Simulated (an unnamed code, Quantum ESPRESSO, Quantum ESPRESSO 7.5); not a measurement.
# Li(100), 5 layers, one monolayer of B on hollow sites: vacuum level and surface dipole

Aim: the work function of each face of Li(100), 5 layers, one monolayer of B on hollow sites, and how it moves with functional, pseudopotentials and boundary condition.

Calculated with Quantum ESPRESSO 7.5; plane-wave DFT, PBE, GBRV ultrasoft pseudopotentials (geometry and cross-check by the unnamed code with PAW datasets; geometry under PBE).

### Step 1. The starting structure

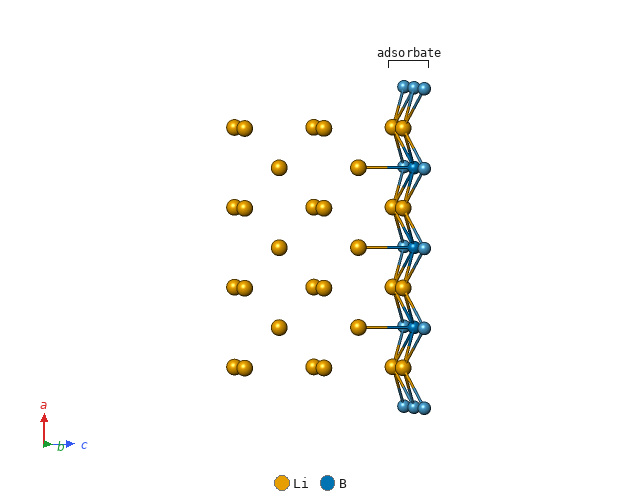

Start, viewed from the side, with the c axis across the page; lithium orange, boron blue. 3×1×1 cells are drawn. Some periodic images of atoms are drawn too.

The cell holds 6 atoms: 5 Li and 1 B. Its edges and angles: a = 3.490 Å, b = 3.490 Å, c = 25.980 Å, α = 90.0°, β = 90.0°, γ = 90.0°. It derives from Li. Vacuum lies along c.

### Step 2. Geometry from the unnamed code

The geometry comes first, from a plane-wave PAW code, so that the later runs on this slab share one structure.

Contents of input.yaml:

```yaml
crystal:
  lattice:
    - [3.49, 0.0, 0.0]
    - [0.0, 3.49, 0.0]
    - [0.0, 0.0, 25.98]
  atoms:
    - { symbol: Li, position: [0.0, 0.0, 0.3194765204] }
    - { symbol: Li, position: [0.5, 0.5, 0.386643572] }
    - { symbol: Li, position: [0.0, 0.0, 0.4538106236] }
    - { symbol: Li, position: [0.5, 0.5, 0.5209776751] }
    - { symbol: Li, position: [0.0, 0.0, 0.5881447267] }
    - { symbol: B, position: [0.5, 0.5, 0.6153620778] }
kpoints:
  mp_grid: { grid: [8, 8, 1] }
hamiltonian:
  xc: pbe
scf:
  occupations: { method: fermi_dirac, width: 0.1 }
  convergence: { dr2_threshold: 1.0e-08 }
efield:
  axis: 3
  dipole_correction: true
  ramp_position: 0.97
  ramp_width: 0.04
relax:
  f_tol: 0.01
  constraints: [{ sites: [0, 1, 2] }]
output:
  write_potential: true
  write_density: true
  volumetric_format: npy
```

On the command line:

```bash
> dft run input.yaml --threads 2 --pin off --max-ram 4096MiB --backend cpu --events-out ev --progress --plain --runs-dir out
```

Numbers of over 12 decimals in the logs are rounded to 6 here.

The program printed:

```text
Engine: dft, aarch64-unknown-linux-gnu
Pseudopotentials: kind: paw
Pseudopotential: Li, paw, valence charge 3, recommended cutoff 420 eV (normal), Li.paw
Pseudopotential: B, paw, valence charge 3, recommended cutoff 420 eV (normal), B.paw
Functional definition: PBE
  parameter kappa = 0.804
  parameter beta = 0.066725
  exchange = pbe_x(kappa = kappa, mu = beta*pi^2/3)
  correlation = pbe_c(beta = beta)
Crystal: 6 atoms, lattice volume = 316.439 Å³
Basis set: ecut = 420 eV, 6131 PW (Γ), exchange–correlation on 48×48×360 points (8 copies of the dense FFT grid, shifted against one another)
Bands: 15, of which v1, the nominal top of the filled ones, is band 9 counted from 1 (8 counted from 0)
Symmetry: 8 space group operations
Space group: P4mm (ITA 99), of the structure as read, at distance tolerance 6.8e-5 Å
k-points: 15 of 64
Non-local potential: Li, projectors of the file, l = 0: 3, l = 1: 2, l = 2: 1
Non-local potential: B, projectors of the file, l = 0: 2, l = 1: 2, l = 2: 1
PAW form: soft (Blöchl's): semilocal exchange-correlation on the pseudo side does not see the compensation charge
PAW one-centre angular grid: Li, 110 points (default); XC on 64 Gauss nodes
PAW one-centre angular grid: B, 110 points (default); XC on 64 Gauss nodes
Initial density: superposition of atomic densities (neutral atoms: chi_scale 0, normalization atom), corrected by the library's trained network
Initial wavefunctions: pseudopotential atomic-orbital guess
Functional: x = pbe(κ = 0.804, μ = 0.219515), c = pbe(β = 0.066725)
SCF iter   1: F=—  HF=-1175.480259 eV  |F-HF|=—  |Δ(HF+E_count)|=         —  Δρ=1.51e-3  dr2=2.17e-1  ethr=1.77e-3  p=-0.151 e·Å  D=-8.61e-2 V/Å  ΔV_dip=2.24 eV  dr2_dipole=1.05e-1  V_vac-E_F(+/−)=5.03/2.79 eV  ⟨swp⟩=8.5  Hψ=1635  notcnv=0
efield: sawtooth ramp at fractional position 0.9700 (set: `efield.ramp_position`, or a place that a band, a saddle search or an elastic batch's reference lends), width 0.0400; the density the first Hamiltonian is built on has a dipole p = -0.151 e·Å; the dipole correction subtracts the counter field D = -8.61e-2 V/Å, which shifts the + side's vacuum level by +2.24 eV against the − side's; the planar-averaged density in the ramp window peaks in size at 1.1e-5 e/Å³
preconditioner: auto → LDOS  [metal: Δε(μ)=0.087 eV  Ē_g=4.064 eV  σ=0.100 eV  W_gap=0.21  n_scr=12 (ndim 8)  ℏωp=5.9 eV  f_vac=0.536  D(μ)=2.78/eV (n_scr^D=10)  β→1.0]
SCF iter   2: F=—  HF=-1175.475577 eV  |F-HF|=—  |Δ(HF+E_count)|=   4.68e-3  Δρ=5.72e-4  dr2=8.88e-3  ethr=1.21e-3  p=-0.142 e·Å  D=-8.13e-2 V/Å  ΔV_dip=2.11 eV  dr2_dipole=3.28e-3  V_vac-E_F(+/−)=5.08/2.97 eV  ⟨swp⟩=1.4  Hψ=352  notcnv=0
SCF iter   3: F=—  HF=-1175.475344 eV  |F-HF|=—  |Δ(HF+E_count)|=   2.33e-4  Δρ=1.96e-4  dr2=1.77e-4  ethr=4.94e-5  p=-0.143 e·Å  D=-8.18e-2 V/Å  ΔV_dip=2.12 eV  dr2_dipole=3.06e-6  V_vac-E_F(+/−)=5.07/2.95 eV  ⟨swp⟩=1.3  Hψ=232  notcnv=0
SCF iter   4: F=—  HF=-1175.475375 eV  |F-HF|=—  |Δ(HF+E_count)|=   3.06e-5  Δρ=8.17e-5  dr2=4.54e-5  ethr=9.85e-7  p=-0.143 e·Å  D=-8.17e-2 V/Å  ΔV_dip=2.12 eV  dr2_dipole=4.51e-7  V_vac-E_F(+/−)=5.06/2.94 eV  ⟨swp⟩=2.1  Hψ=280  notcnv=0
SCF iter   5: F=—  HF=-1175.475333 eV  |F-HF|=—  |Δ(HF+E_count)|=   4.22e-5  Δρ=2.18e-5  dr2=4.73e-6  ethr=2.52e-7  p=-0.142 e·Å  D=-8.14e-2 V/Å  ΔV_dip=2.12 eV  dr2_dipole=7.33e-7  V_vac-E_F(+/−)=5.05/2.94 eV  ⟨swp⟩=2.0  Hψ=283  notcnv=0
SCF iter   6: F=—  HF=-1175.475336 eV  |F-HF|=—  |Δ(HF+E_count)|=   2.85e-6  Δρ=4.99e-6  dr2=3.00e-7  ethr=2.63e-8  p=-0.142 e·Å  D=-8.14e-2 V/Å  ΔV_dip=2.11 eV  dr2_dipole=1.43e-9  V_vac-E_F(+/−)=5.05/2.94 eV  ⟨swp⟩=2.0  Hψ=279  notcnv=0
SCF iter   7: F=-1175.475336 eV  HF=-1175.475336 eV  |F-HF|=1.81e-8  |Δ(HF+E_count)|=   6.63e-8  Δρ=1.07e-6  dr2=9.22e-9  ethr=5.56e-11  p=-0.142 e·Å  D=-8.13e-2 V/Å  ΔV_dip=2.11 eV  dr2_dipole=1.69e-10  V_vac-E_F(+/−)=5.05/2.94 eV  ⟨swp⟩=6.6  Hψ=1268  notcnv=0
SCF 1 converged in 7 iterations: F = -1175.475336 eV  dr2 = 9.22e-9
  greatest PAW one-centre occupation: 1.000 electrons in one spin orbital (limit 2), on the Li atom at site 0 (counted from 0), in its partial waves of l = 0
relax step   1: F+E_penalty+E_count = -1175.47533574 eV  Δ(F+E_penalty+E_count) = +0.000e0 eV  max|allowed force component| = 8.098e-1 eV/Å  Δτ_max = 0.0000 Å  (7 SCF iters, accepted)
Initial density: handed on by an earlier stage of this run
Initial wavefunctions: those handed on with the density
iter 1 solved again at ethr=3.06e-3 eV; its pass at ethr=3.10e-3 eV (dr2=5.52e-1 eV) is discarded
SCF iter   1: F=—  HF=-1175.697755 eV  |F-HF|=—  |Δ(HF+E_count)|=         —  Δρ=3.33e-3  dr2=5.47e-1  ethr=3.06e-3  p=-0.142 e·Å  D=-8.13e-2 V/Å  ΔV_dip=2.11 eV  dr2_dipole=1.83e-1  V_vac-E_F(+/−)=5.17/3.06 eV  ⟨swp⟩=1.0  Hψ=1170  notcnv=0
efield: sawtooth ramp at fractional position 0.9700 (set: `efield.ramp_position`, or a place that a band, a saddle search or an elastic batch's reference lends), width 0.0400; the density the first Hamiltonian is built on has a dipole p = -0.142 e·Å; the dipole correction subtracts the counter field D = -8.13e-2 V/Å, which shifts the + side's vacuum level by +2.11 eV against the − side's; the planar-averaged density in the ramp window peaks in size at 9.4e-7 e/Å³
preconditioner: auto → LDOS  [metal: Δε(μ)=0.195 eV  Ē_g=4.130 eV  σ=0.100 eV  W_gap=0.44  n_scr=12 (ndim 8)  ℏωp=5.9 eV  f_vac=0.537  D(μ)=3.04/eV (n_scr^D=10)  β→1.0]
SCF iter   2: F=—  HF=-1175.676888 eV  |F-HF|=—  |Δ(HF+E_count)|=   2.09e-2  Δρ=1.24e-3  dr2=1.84e-2  ethr=3.04e-3  p=-0.140 e·Å  D=-7.99e-2 V/Å  ΔV_dip=2.08 eV  dr2_dipole=5.68e-3  V_vac-E_F(+/−)=4.98/2.91 eV  ⟨swp⟩=1.4  Hψ=232  notcnv=0
SCF iter   3: F=—  HF=-1175.677103 eV  |F-HF|=—  |Δ(HF+E_count)|=   2.15e-4  Δρ=4.02e-4  dr2=1.55e-3  ethr=1.02e-4  p=-0.134 e·Å  D=-7.65e-2 V/Å  ΔV_dip=1.99 eV  dr2_dipole=9.36e-7  V_vac-E_F(+/−)=4.93/2.94 eV  ⟨swp⟩=1.5  Hψ=333  notcnv=0
SCF iter   4: F=—  HF=-1175.676960 eV  |F-HF|=—  |Δ(HF+E_count)|=   1.43e-4  Δρ=1.81e-4  dr2=2.42e-4  ethr=8.61e-6  p=-0.130 e·Å  D=-7.45e-2 V/Å  ΔV_dip=1.94 eV  dr2_dipole=1.26e-5  V_vac-E_F(+/−)=4.87/2.94 eV  ⟨swp⟩=2.0  Hψ=276  notcnv=0
SCF iter   5: F=—  HF=-1175.676977 eV  |F-HF|=—  |Δ(HF+E_count)|=   1.70e-5  Δρ=4.27e-5  dr2=1.06e-5  ethr=1.35e-6  p=-0.128 e·Å  D=-7.34e-2 V/Å  ΔV_dip=1.91 eV  dr2_dipole=1.08e-6  V_vac-E_F(+/−)=4.84/2.93 eV  ⟨swp⟩=2.0  Hψ=279  notcnv=0
[...]
SCF iter   3: F=—  HF=-1175.719272 eV  |F-HF|=—  |Δ(HF+E_count)|=   1.39e-4  Δρ=2.10e-4  dr2=3.94e-4  ethr=6.96e-6  p=-0.112 e·Å  D=-6.40e-2 V/Å  ΔV_dip=1.66 eV  dr2_dipole=1.54e-8  V_vac-E_F(+/−)=4.59/2.93 eV  ⟨swp⟩=2.0  Hψ=305  notcnv=0
SCF iter   4: F=—  HF=-1175.719255 eV  |F-HF|=—  |Δ(HF+E_count)|=   1.76e-5  Δρ=9.40e-5  dr2=4.48e-5  ethr=2.19e-6  p=-0.109 e·Å  D=-6.25e-2 V/Å  ΔV_dip=1.62 eV  dr2_dipole=8.79e-7  V_vac-E_F(+/−)=4.55/2.92 eV  ⟨swp⟩=2.0  Hψ=281  notcnv=0
SCF iter   5: F=—  HF=-1175.719255 eV  |F-HF|=—  |Δ(HF+E_count)|=   6.56e-7  Δρ=2.94e-5  dr2=3.75e-6  ethr=2.49e-7  p=-0.109 e·Å  D=-6.21e-2 V/Å  ΔV_dip=1.61 eV  dr2_dipole=1.76e-8  V_vac-E_F(+/−)=4.54/2.92 eV  ⟨swp⟩=2.0  Hψ=280  notcnv=0
SCF iter   6: F=—  HF=-1175.719265 eV  |F-HF|=—  |Δ(HF+E_count)|=   9.97e-6  Δρ=6.27e-6  dr2=3.55e-7  ethr=2.08e-8  p=-0.109 e·Å  D=-6.21e-2 V/Å  ΔV_dip=1.61 eV  dr2_dipole=3.92e-9  V_vac-E_F(+/−)=4.54/2.92 eV  ⟨swp⟩=2.0  Hψ=281  notcnv=0
SCF iter   7: F=—  HF=-1175.719266 eV  |F-HF|=—  |Δ(HF+E_count)|=   2.78e-7  Δρ=1.65e-6  dr2=1.79e-8  ethr=1.97e-9  p=-0.109 e·Å  D=-6.21e-2 V/Å  ΔV_dip=1.61 eV  dr2_dipole=1.15e-9  V_vac-E_F(+/−)=4.54/2.92 eV  ⟨swp⟩=2.0  Hψ=267  notcnv=0
SCF iter   8: F=-1175.719266 eV  HF=-1175.719266 eV  |F-HF|=1.11e-9  |Δ(HF+E_count)|=   4.45e-8  Δρ=3.47e-7  dr2=1.53e-9  ethr=5.56e-11  p=-0.109 e·Å  D=-6.21e-2 V/Å  ΔV_dip=1.61 eV  dr2_dipole=1.60e-12  V_vac-E_F(+/−)=4.54/2.92 eV  ⟨swp⟩=8.0  Hψ=1039  notcnv=0
SCF 3 converged in 8 iterations: F = -1175.719266 eV  dr2 = 1.53e-9
  greatest PAW one-centre occupation: 1.000 electrons in one spin orbital (limit 2), on the Li atom at site 3 (counted from 0), in its partial waves of l = 0
relax step   3: F+E_penalty+E_count = -1175.71926577 eV  Δ(F+E_penalty+E_count) = -4.234e-2 eV  max|allowed force component| = 7.057e-2 eV/Å  Δτ_max = 0.1750 Å  (8 SCF iters, accepted)
[...]
relax step   4: F+E_penalty+E_count = -1175.72007486 eV  Δ(F+E_penalty+E_count) = -8.091e-4 eV  max|allowed force component| = 1.737e-2 eV/Å  Δτ_max = 0.0252 Å  (7 SCF iters, accepted)
SCF iter   1: F=—  HF=-1175.720273 eV  |F-HF|=—  |Δ(HF+E_count)|=         —  Δρ=2.54e-4  dr2=3.44e-3  ethr=1.19e-4  p=-0.108 e·Å  D=-6.18e-2 V/Å  ΔV_dip=1.61 eV  dr2_dipole=9.37e-4  V_vac-E_F(+/−)=4.53/2.92 eV  ⟨swp⟩=2.2  Hψ=577  notcnv=0
efield: sawtooth ramp at fractional position 0.9700 (set: `efield.ramp_position`, or a place that a band, a saddle search or an elastic batch's reference lends), width 0.0400; the density the first Hamiltonian is built on has a dipole p = -0.108 e·Å; the dipole correction subtracts the counter field D = -6.18e-2 V/Å, which shifts the + side's vacuum level by +1.61 eV against the − side's; the planar-averaged density in the ramp window peaks in size at 7.7e-7 e/Å³
preconditioner: auto → LDOS  [metal: Δε(μ)=0.058 eV  Ē_g=4.124 eV  σ=0.100 eV  W_gap=0.14  n_scr=12 (ndim 8)  ℏωp=5.9 eV  f_vac=0.540  D(μ)=3.21/eV (n_scr^D=10)  β→1.0]
SCF iter   2: F=—  HF=-1175.720114 eV  |F-HF|=—  |Δ(HF+E_count)|=   1.59e-4  Δρ=8.18e-5  dr2=8.03e-5  ethr=1.91e-5  p=-0.109 e·Å  D=-6.21e-2 V/Å  ΔV_dip=1.61 eV  dr2_dipole=2.23e-7  V_vac-E_F(+/−)=4.53/2.92 eV  ⟨swp⟩=1.1  Hψ=346  notcnv=0
SCF iter   3: F=—  HF=-1175.720131 eV  |F-HF|=—  |Δ(HF+E_count)|=   1.70e-5  Δρ=3.26e-5  dr2=1.56e-5  ethr=4.46e-7  p=-0.108 e·Å  D=-6.20e-2 V/Å  ΔV_dip=1.61 eV  dr2_dipole=3.44e-7  V_vac-E_F(+/−)=4.53/2.92 eV  ⟨swp⟩=1.7  Hψ=252  notcnv=0
SCF iter   4: F=—  HF=-1175.720132 eV  |F-HF|=—  |Δ(HF+E_count)|=   1.18e-6  Δρ=1.30e-5  dr2=1.90e-6  ethr=8.68e-8  p=-0.108 e·Å  D=-6.20e-2 V/Å  ΔV_dip=1.61 eV  dr2_dipole=4.47e-7  V_vac-E_F(+/−)=4.53/2.92 eV  ⟨swp⟩=1.0  Hψ=225  notcnv=0
SCF iter   5: F=—  HF=-1175.720136 eV  |F-HF|=—  |Δ(HF+E_count)|=   3.80e-6  Δρ=3.98e-6  dr2=6.81e-8  ethr=1.06e-8  p=-0.108 e·Å  D=-6.20e-2 V/Å  ΔV_dip=1.61 eV  dr2_dipole=1.40e-9  V_vac-E_F(+/−)=4.53/2.92 eV  ⟨swp⟩=1.9  Hψ=255  notcnv=0
SCF iter   6: F=-1175.720136 eV  HF=-1175.720136 eV  |F-HF|=1.34e-8  |Δ(HF+E_count)|=   1.11e-7  Δρ=1.04e-6  dr2=5.95e-9  ethr=5.56e-11  p=-0.108 e·Å  D=-6.20e-2 V/Å  ΔV_dip=1.61 eV  dr2_dipole=4.64e-10  V_vac-E_F(+/−)=4.53/2.92 eV  ⟨swp⟩=8.1  Hψ=1093  notcnv=0
SCF 5 converged in 6 iterations: F = -1175.720136 eV  dr2 = 5.95e-9
relax step   5: F+E_penalty+E_count = -1175.72013627 eV  Δ(F+E_penalty+E_count) = -6.141e-5 eV  max|allowed force component| = 1.028e-3 eV/Å  Δτ_max = 0.0130 Å  (6 SCF iters, accepted)
NSCF: frozen V_eff on 15 k-points
the band table was solved once a step of the walk had ended and its energy, with any forces and stress, was formed, with the checks that follow a solve (1691 applications of the Hamiltonian). They found nothing against the state; the energy, forces and stress were not computed again (output.eigenvalues in the input reference)
WARN: The output density's exchange-correlation potential varies sharply where the density is thin. Do not read a vacuum level from v_tot or v_xc, or from such a field of the output density. On a cell that repeats whose density bears no net charge and no dipole along the vacuum's axis use v_es (v_loc + v_h of the components); under efield.dipole_correction with no amplitude use v_es + v_field, which holds any externa [...]
SCF converged after 6 iterations
Free energy (F): -1175.720136 eV
Harris-Foulkes:  -1175.720136 eV  (|F-HF|=1.34e-8)
Internal energy: -1175.616415 eV  (E = F + TS)
E sigma→0 (E₀):  -1175.668276 eV
Entropy (-TS):   -0.103721 eV (-17.287 meV/atom)
Fermi energy:    -1.925136 eV
Dipole field:    D = -0.061933 V/Å  (p = -0.108306 e·Å, saw-weighted, corrected)
Work function:   Φ+ = 4.5282 eV   Φ− = 2.9192 eV
Levels:          The Fermi level and band energies are counted from a zero that moves with the ramp; work functions are not
--- Per-component energies (eV) ---
  E_band       = -516.964208
  E_kinetic    = 140.675670
  E_local      = -4843.042296  (includes V_loc(G=0)·N_el)
  E_nonlocal   = -151.425524
  E_hartree    = 2249.419185
  E_xc         = -77.304372
  E_vxc        = -96.050539  (∫ρ·V_xc dr)
  E_paw        = -183.373344  (= ΣΔE_a)
  E_vpaw       = -65.708862  (= ΣTr[D̂ρ^β])
  E_aug_tail   = 0.000061  (compensation charges beyond the density's cutoff)
  E_efield     = 0.003354  (sawtooth field / dipole correction)
  E_vefield    = -0.251285  (∫n·V_field dr)
  E_ewald      = 1689.430851
  E_smearing   = -0.103721  (= −TS)
  E_closure    = -0.000000  (closes the sum)
  Σ components = -1175.720136   (vs F -1175.720136, Δ=0.00e0)
--- Forces (eV/Å), atoms counted from 1 ---
  atom   1  Li    -0.00000000     0.00000000    -0.00875491
  atom   2  Li    -0.00000000     0.00000000     0.10467796
  atom   3  Li     0.00000000     0.00000000    -0.09578174
  atom   4  Li     0.00000000     0.00000000    -0.00102841
  atom   5  Li     0.00000000     0.00000000     0.00038526
  atom   6  B      0.00000000     0.00000000     0.00051555
  max |Σ_I F_I| component: 1.37e-5 eV/Å
--- Band table (eV; the first three rows and the last of 15) ---
  k-point 0: bands = [... 5 lower, -8.3210, -5.0160, -3.9176, -2.8942, -1.6145, -0.1143, -0.1143, 0.1729, ... 2 higher]
  k-point 1: bands = [... 5 lower, -8.2180, -4.8718, -3.7755, -2.7532, -1.4986, -0.7300, -0.0109, 0.3472, ... 2 higher]
  k-point 2: bands = [... 5 lower, -7.9345, -4.4405, -3.3712, -2.3565, -1.9752, -1.0666, 0.2639, 0.4539, ... 2 higher]
  k-point 14: bands = [... 5 lower, -6.0926, -3.1476, -3.1476, -1.1444, -1.1444, -0.6601, 0.3492, 0.3492, ... 2 higher]
--- Relaxed structure (5 steps of the walk, 5 accepted, 0 SCFs on fresh bases) ---
  F+E_penalty+E_count = -1175.72013627 eV   max|allowed force component| = 1.028e-3 eV/Å
  atoms:
    - { symbol: Li, position: [0.0, 0.0, 0.3194765204] }
    - { symbol: Li, position: [0.5, 0.5, 0.386643572] }
    - { symbol: Li, position: [0.0, 0.0, 0.4538106236] }
    - { symbol: Li, position: [0.5, 0.5, 0.519034] }
    - { symbol: Li, position: [0, 0.0, 0.603667] }
    - { symbol: B, position: [0.5, 0.5, 0.603922] }
```

Elapsed: 11 s, on 2 threads of Arm Neoverse V2, shared host; peak memory 0.44 GiB; 21 s of CPU time.

The steps of the relaxation:

```
step  energy less that of the first step (eV)  largest force component (eV/Å)
   1                                   0.0000                          0.8098
   2                                  -0.2016                          0.3502
   3                                  -0.2439                          0.0706
   4                                  -0.2447                          0.0174
   5                                  -0.2448                          0.0010
```

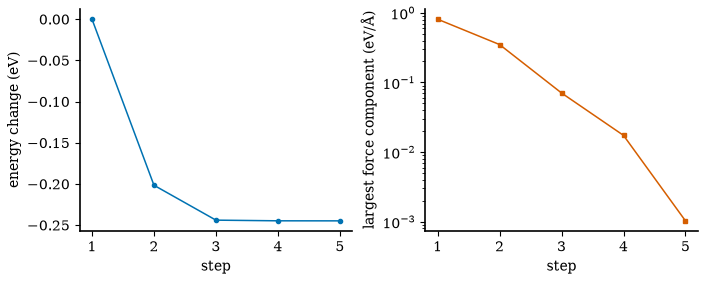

Energy and largest force along the relaxation.

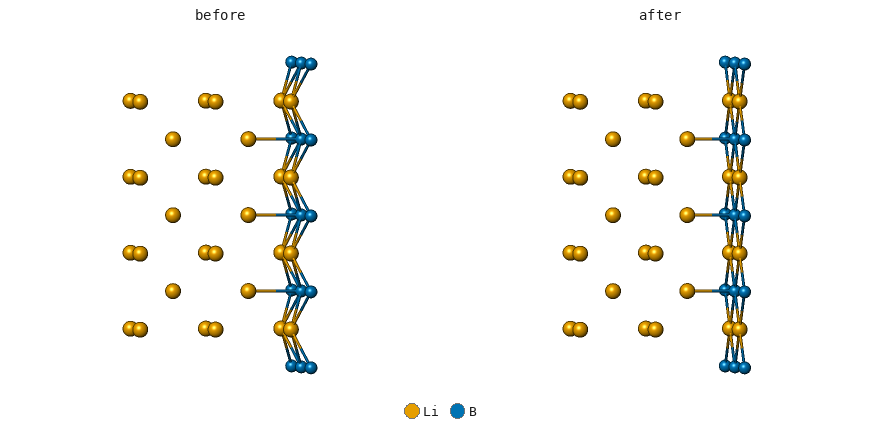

Before and after, at one scale.

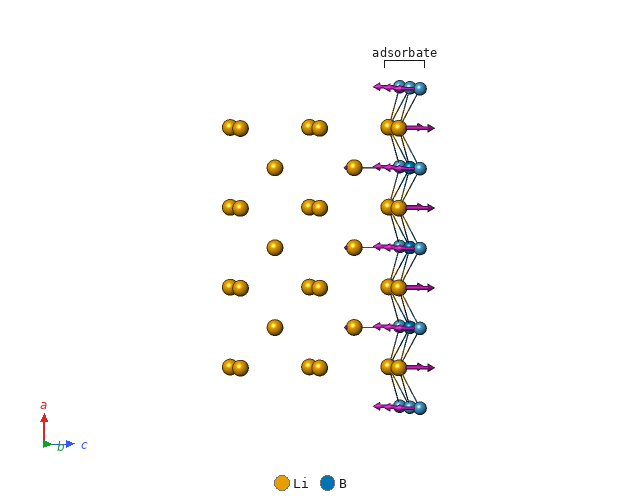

Displacements in the relaxation, exaggerated; the longest in the cell stands for 0.40 Å. 3×1×1 cells are drawn. Some periodic images of atoms are drawn too.

The atoms that moved most (Å):

| atom | dx | dy | dz | length |
| --- | --- | --- | --- | --- |
| Li5 | 0.000 | 0.000 | 0.403 | 0.403 |
| B6 | 0.000 | 0.000 | -0.297 | 0.297 |
| Li4 | 0.000 | 0.000 | -0.050 | 0.050 |

The relaxed structure:

```cif
data_structure
_symmetry_space_group_name_H-M 'P 1'
_symmetry_Int_Tables_number 1
_cell_length_a 3.4900
_cell_length_b 3.4900
_cell_length_c 25.9800
_cell_angle_alpha 90.000
_cell_angle_beta 90.000
_cell_angle_gamma 90.000
_cell_volume 316.44
loop_
_atom_site_label
_atom_site_type_symbol
_atom_site_fract_x
_atom_site_fract_y
_atom_site_fract_z
_atom_site_occupancy
Li1 Li 0.00000 0.00000 0.31948 1
Li2 Li 0.50000 0.50000 0.38664 1
Li3 Li 0.00000 0.00000 0.45381 1
Li4 Li 0.50000 0.50000 0.51903 1
Li5 Li 0.00000 0.00000 0.60367 1
B6 B 0.50000 0.50000 0.60392 1
```

The relaxation lowers the energy by 41 meV an atom. Held were the atoms numbered 1, 2 and 3; the forces quoted are those on the free ones.

This step gave:

```
free energy                     : -1175.7201 eV
energy at zero smearing         : -1175.6683 eV
smearing term TS                : 0.1037 eV
Fermi energy                    : -1.925 eV
symmetry operations             : 8
work function of the upper face : 4.528 eV
work function of the lower face : 2.919 eV
dipole along the normal         : -0.1083 e·Å
```

(Continued in part 2 of 6.)

[Logs are printed without paths, hosts, clocks, repeated set-up lines and the standing remarks that a program may print on its own settings, such as how far it seeks lower states.]

[Hosts, paths, dates, database ids (printed as entryN), source tags and the programs' standing remarks are cut or masked in the printed files.]

[Maps of the electrostatic potential energy from the unnamed code leave out the sawtooth potential of an applied field or a dipole correction, so their vacuum need not be flat; planar profiles and work functions include it.]
